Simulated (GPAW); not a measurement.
# H₂ in line between two B chains: one junction, four ways to compute it

The conductance of H₂ in line between two B chains at zero bias, for electrons of each energy, on one geometry (GPAW), by PBE and DZP basis; PBE and SZP basis; PBE and SZ basis; revPBE and DZP basis. SZ, SZP and DZP are atomic-orbital bases of growing size. The atoms stand where they were built, without relaxation. Both spins are treated alike.

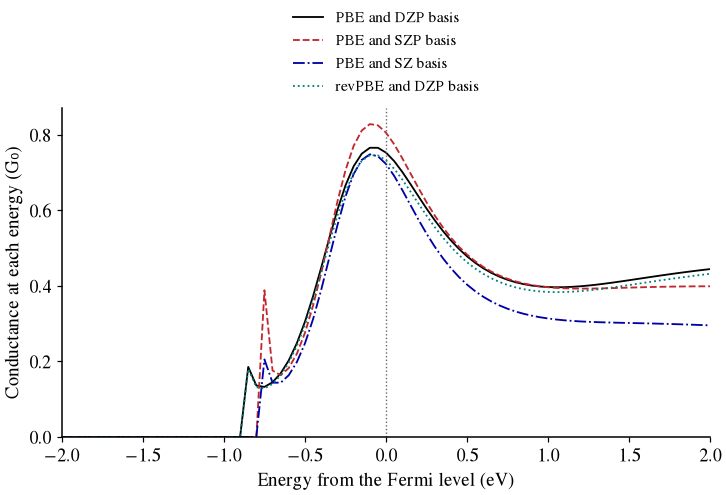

| run | conductance at the Fermi level (G₀ = 2e²/h) |
| --- | --- |
| PBE and DZP basis | 0.753 |
| PBE and SZP basis | 0.806 |
| PBE and SZ basis | 0.723 |
| revPBE and DZP basis | 0.732 |

At the Fermi level the conductances lie within 12 % of each other. The largest difference from the first one anywhere in the window is 0.26 G₀. Peaks and dips narrower than the step between energies can be missed or misdrawn.

Wall times in the study that this comes from, which may hold more runs than are used here (GPAW, transmission, B6H, 14 atoms, k-mesh 1×1×4, transverse mesh 1×1), all on 1 thread of Arm Neoverse V2, shared host:

| level | basis | wall time |
| --- | --- | --- |
| PBE, LCAO | dzp | 31 s |
| PBE, LCAO | szp(dzp) | 27 s |
| PBE, LCAO | sz(dzp) | 15 s |
| revPBE, LCAO | dzp | 30 s |
